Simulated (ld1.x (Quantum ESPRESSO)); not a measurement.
# Ho: pseudopotential generation

- system: holmium (Ho, Z = 67), core [Kr] 4d10, reference valence 4f11 5s2 5p6 5d1 6s1 6p0, valence charge 21.
- method: RRKJ potential, LDA (PZ), non-relativistic, made with ld1.x (Quantum ESPRESSO) 7.5

### Input file
```
 &input
   title='Ho', zed=67., rel=0, dft='PZ', iswitch=3,
   config='[Xe] 4f11 5d1 6s1 6p0',
   nld=4, rlderiv=3.05, eminld=-5.0, emaxld=5.0, deld=0.02
 /
 &inputp
   pseudotype=2, tm=.false., rho0=0.01, lloc=1,
   nlcc=.true., rcore=0.35,
   file_pseudopw='Ho.UPF', file_wfcaegen='ae.wfc', file_wfcncgen='nc.wfc', file_beta='beta', file_chi='chi'
 /
4
5S  1  0   2.00   0.00  2.10  2.10  0.0
5D  3  2   1.00   0.00  2.80  2.80  0.0
4F  4  3  11.00   0.00  0.60  0.60  0.0
5P  2  1   6.00   0.00  2.20  2.20  0.0
 &test
   configts(1)='4f11 5s2 5p6 5d1 6s1 6p0'
 /
```

Hardware: 1 CPU thread, shared host.

Run as:
```bash
ld1.x < Ho.in > Ho.out
```

### Output
```
     Program LD1 v.7.5
     --------------------------- All-electron run ----------------------------

     Ho

     atomic number is 67.00
     dft =PZ   lsd =0 sic =0 latt =0  beta=0.20 tr2=1.0E-14
     Exchange-correlation= PZ
                           (   1   1   0   0   0   0   0)
     mesh =1265 r(mesh) =  99.01857 a.u. xmin = -7.00 dx = 0.01250
     1 Ry =  13.60569312 eV

     n l     nl                  e(Ry)          e(Ha)          e(eV)
     1 0     1S 1( 2.00)     -3804.0058     -1902.0029    -51756.1352
     2 0     2S 1( 2.00)      -611.3761      -305.6880     -8318.1954
     2 1     2P 1( 6.00)      -583.2997      -291.6499     -7936.1969
     3 0     3S 1( 2.00)      -135.4699       -67.7349     -1843.1613
     3 1     3P 1( 6.00)      -122.7715       -61.3857     -1670.3911
     4 0     4S 1( 2.00)       -25.8675       -12.9338      -351.9456
     4 1     4P 1( 6.00)       -20.8069       -10.4034      -283.0922
     3 2     3D 1(10.00)       -99.0304       -49.5152     -1347.3776
     5 0     5S 1( 2.00)        -3.0558        -1.5279       -41.5756
     5 1     5P 1( 6.00)        -1.7365        -0.8682       -23.6260
     4 2     4D 1(10.00)       -11.7080        -5.8540      -159.2952
     4 3     4F 1(11.00)        -0.4399        -0.2200        -5.9858
     5 2     5D 1( 1.00)        -0.0880        -0.0440        -1.1978
     6 0     6S 1( 1.00)        -0.2382        -0.1191        -3.2405
     6 1     6P 1( 0.00)        -0.0870        -0.0435        -1.1842

     final scf error:  1.1E-15 reached in  28 iterations

     Etot =  -24123.350761 Ry,  -12061.675381 Ha, -328214.907558 eV

     Ekin =   24113.565210 Ry,   12056.782605 Ha,  328081.768352 eV
     Encl =  -57377.088213 Ry,  -28688.544106 Ha, -780655.054517 eV
     Eh   =    9644.366995 Ry,    4822.183498 Ha,  131218.297704 eV
     Exc  =    -504.194754 Ry,    -252.097377 Ha,   -6859.919097 eV

     normalization and overlap integrals

     s(1S/1S) =  1.000000  <r> =   0.0226  <r2> =    0.0007  r(max) =   0.0149
     s(2S/2S) =  1.000000  <r> =   0.0962  <r2> =    0.0108  r(max) =   0.0817
     s(2P/2P) =  1.000000  <r> =   0.0815  <r2> =    0.0080  r(max) =   0.0636
     s(3S/3S) =  1.000000  <r> =   0.2470  <r2> =    0.0695  r(max) =   0.2277
     s(3P/3P) =  1.000000  <r> =   0.2367  <r2> =    0.0648  r(max) =   0.2139
     s(4S/4S) =  1.000000  <r> =   0.5564  <r2> =    0.3492  r(max) =   0.5196
     s(4P/4P) =  1.000000  <r> =   0.5681  <r2> =    0.3670  r(max) =   0.5196
     s(3D/3D) =  1.000000  <r> =   0.2091  <r2> =    0.0512  r(max) =   0.1708
     s(5S/5S) =  1.000000  <r> =   1.3851  <r2> =    2.1652  r(max) =   1.2310
     s(5P/5P) =  1.000000  <r> =   1.5829  <r2> =    2.8649  r(max) =   1.3435
     s(4D/4D) =  1.000000  <r> =   0.5984  <r2> =    0.4156  r(max) =   0.5261
     s(4F/4F) =  1.000000  <r> =   0.8089  <r2> =    0.8885  r(max) =   0.5131
     s(5D/5D) =  1.000000  <r> =   3.5971  <r2> =   17.0048  r(max) =   2.1336
     s(6S/6S) =  1.000000  <r> =   4.4810  <r2> =   22.9532  r(max) =   3.7446
     s(6P/6P) =  1.000000  <r> =   6.2271  <r2> =   44.8031  r(max) =   5.1182

     ------------------------ End of All-electron run ------------------------

     --------------------- Generating NC pseudopotential ---------------------

      Generating local pot.: lloc=1, matching radius rcloc =   2.2000

      Computing core charge for nlcc:

       r > 0.35 : true rho core
       r < 0.35 : rho core = a sin(br)/r    a= 127.61  b=   6.20

      Integrated core pseudo-charge :  25.47

      Wfc   5S  rcut= 2.107  Estimated cut-off energy=       12.18 Ry
      Using 4 Bessel functions for this wfc, rho(0) = 0.010
      This function has    0 nodes for 0 < r <    2.107

      Wfc   5D  rcut= 2.774  Estimated cut-off energy=       30.04 Ry
      This function has    0 nodes for 0 < r <    2.774

      Wfc   4F  rcut= 0.604  Estimated cut-off energy=      802.34 Ry
      This function has    0 nodes for 0 < r <    0.604

     ------------------- End of pseudopotential generation -------------------

     --------------------------- All-electron run ----------------------------

     Ho

     atomic number is 67.00
     dft =PZ   lsd =0 sic =0 latt =0  beta=0.20 tr2=1.0E-14
     Exchange-correlation= PZ
                           (   1   1   0   0   0   0   0)
     mesh =1265 r(mesh) =  99.01857 a.u. xmin = -7.00 dx = 0.01250
     1 Ry =  13.60569312 eV

     n l     nl                  e(Ry)          e(Ha)          e(eV)
     1 0     1S 1( 2.00)     -3804.0058     -1902.0029    -51756.1352
     2 0     2S 1( 2.00)      -611.3761      -305.6880     -8318.1954
     2 1     2P 1( 6.00)      -583.2997      -291.6499     -7936.1969
     3 0     3S 1( 2.00)      -135.4699       -67.7349     -1843.1613
     3 1     3P 1( 6.00)      -122.7715       -61.3857     -1670.3911
     4 0     4S 1( 2.00)       -25.8675       -12.9338      -351.9456
     4 1     4P 1( 6.00)       -20.8069       -10.4034      -283.0922
     3 2     3D 1(10.00)       -99.0304       -49.5152     -1347.3776
     5 0     5S 1( 2.00)        -3.0558        -1.5279       -41.5756
     5 1     5P 1( 6.00)        -1.7365        -0.8682       -23.6260
     4 2     4D 1(10.00)       -11.7080        -5.8540      -159.2952
     4 3     4F 1(11.00)        -0.4399        -0.2200        -5.9858
     5 2     5D 1( 1.00)        -0.0880        -0.0440        -1.1978
     6 0     6S 1( 1.00)        -0.2382        -0.1191        -3.2405
     6 1     6P 1( 0.00)        -0.0870        -0.0435        -1.1842

     final scf error:  1.1E-15 reached in  28 iterations

     Etot =  -24123.350761 Ry,  -12061.675381 Ha, -328214.907558 eV

     Ekin =   24113.565210 Ry,   12056.782605 Ha,  328081.768352 eV
     Encl =  -57377.088213 Ry,  -28688.544106 Ha, -780655.054517 eV
     Eh   =    9644.366995 Ry,    4822.183498 Ha,  131218.297704 eV
     Exc  =    -504.194754 Ry,    -252.097377 Ha,   -6859.919097 eV

     normalization and overlap integrals

     s(1S/1S) =  1.000000  <r> =   0.0226  <r2> =    0.0007  r(max) =   0.0149
     s(2S/2S) =  1.000000  <r> =   0.0962  <r2> =    0.0108  r(max) =   0.0817
     s(2P/2P) =  1.000000  <r> =   0.0815  <r2> =    0.0080  r(max) =   0.0636
     s(3S/3S) =  1.000000  <r> =   0.2470  <r2> =    0.0695  r(max) =   0.2277
     s(3P/3P) =  1.000000  <r> =   0.2367  <r2> =    0.0648  r(max) =   0.2139
     s(4S/4S) =  1.000000  <r> =   0.5564  <r2> =    0.3492  r(max) =   0.5196
     s(4P/4P) =  1.000000  <r> =   0.5681  <r2> =    0.3670  r(max) =   0.5196
     s(3D/3D) =  1.000000  <r> =   0.2091  <r2> =    0.0512  r(max) =   0.1708
     s(5S/5S) =  1.000000  <r> =   1.3851  <r2> =    2.1652  r(max) =   1.2310
     s(5P/5P) =  1.000000  <r> =   1.5829  <r2> =    2.8649  r(max) =   1.3435
     s(4D/4D) =  1.000000  <r> =   0.5984  <r2> =    0.4156  r(max) =   0.5261
     s(4F/4F) =  1.000000  <r> =   0.8089  <r2> =    0.8885  r(max) =   0.5131
     s(5D/5D) =  1.000000  <r> =   3.5971  <r2> =   17.0048  r(max) =   2.1336
     s(6S/6S) =  1.000000  <r> =   4.4810  <r2> =   22.9532  r(max) =   3.7446
     s(6P/6P) =  1.000000  <r> =   6.2271  <r2> =   44.8031  r(max) =   5.1182

     ------------------------ End of All-electron run ------------------------

     Computing logarithmic derivative in   3.04675
     Message from routine compute phi:
     negative determinant

      ld=  -0.147612 f2ae  0.064627 faenor  0.552351

       Warning: n=4, l=3 expected 0 nodes, found 1
       Setting wfc to zero for this iteration
       (This warning will only be printed once per wavefunction)

       Warning: n=1, l=0 expected 0 nodes, found 1
       Setting wfc to zero for this iteration
       (This warning will only be printed once per wavefunction)

       Warning: n=2, l=1 expected 0 nodes, found 1
       Setting wfc to zero for this iteration
       (This warning will only be printed once per wavefunction)

       Warning: n=3, l=2 expected 0 nodes, found 1
       Setting wfc to zero for this iteration
       (This warning will only be printed once per wavefunction)

       Warning: n=2, l=0 expected 1 nodes, found 2
       Setting wfc to zero for this iteration
       (This warning will only be printed once per wavefunction)

 %%%%%%%%%%%%%%%%%%%%%%%%%%%%%%%%%%%%%%%%%%%%%%%%%%%%%%%%%%%%%%%%%%%%%%%%%%%%%%
     Error in routine run_pseudo (1):
     Errors in PS-KS equation
 %%%%%%%%%%%%%%%%%%%%%%%%%%%%%%%%%%%%%%%%%%%%%%%%%%%%%%%%%%%%%%%%%%%%%%%%%%%%%%

     stopping ...
```

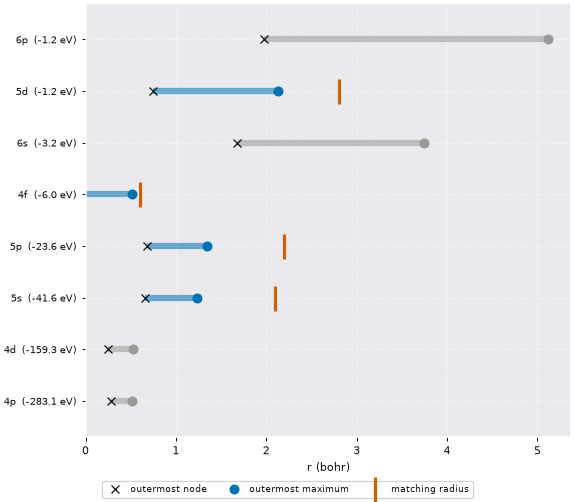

**Figure 1.** Outer shells of the all-electron reference atom: each bar runs from the outermost node (or the nucleus) to the outermost maximum of u(r); the tick is the radius chosen for the pseudo-wave. Shells without a tick have no pseudo-wave of their own. Levels, nodes and maxima are from ld1.x, non-relativistic.

- Radii against the shells: 5s: 2.10 bohr, outside the maximum; 5p: 2.20 bohr, outside the maximum; 4f: 0.60 bohr, outside the maximum; 5d: 2.80 bohr, outside the maximum.

### What the run reported

| quantity | value |
| --- | --- |
| outcome | ended with an error |
| wall time | 0.88 s |

### Diagnosis

The generator stopped with the message “run_pseudo: Errors in PS-KS equation”. In words: the pseudo-atom solver did not find the valence states with the expected number of nodes, which is the usual sign of a ghost state.
